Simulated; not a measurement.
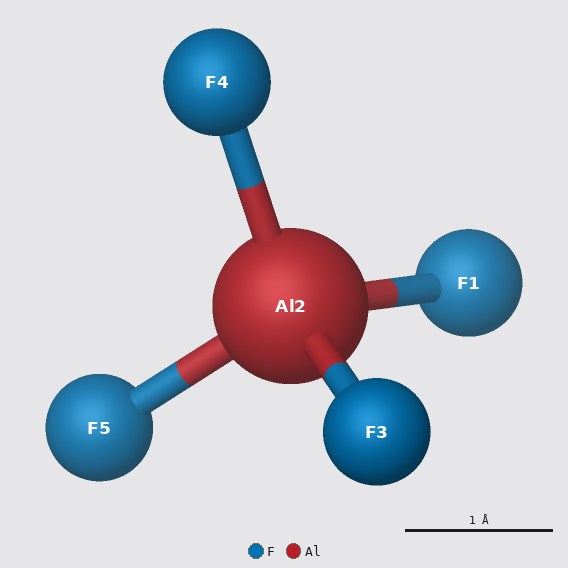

Orthographic view with a scale bar. Charge −1, singlet. Computed geometry: PBE0-D4/def2-TZVPD optimisation. No frequency run is at hand to confirm it as a minimum.

Write Cartesian coordinates in Å in the frame of the picture: x to the right, y up, z towards the viewer, origin at the mean of the atomic positions.

```xyz
5
AlF4
F    1.22   0.16  -1.16
Al   0.00   0.00   0.00
F    0.59  -0.86   1.33
F   -0.50   1.53   0.50
F   -1.31  -0.83  -0.67
```

Run time: the PBE0-D4/def2-TZVPD run behind this (5 atoms in its input) took 22 s (wall time) on 2 threads of AMD EPYC 7R13. The host was shared, and the program was a development build.
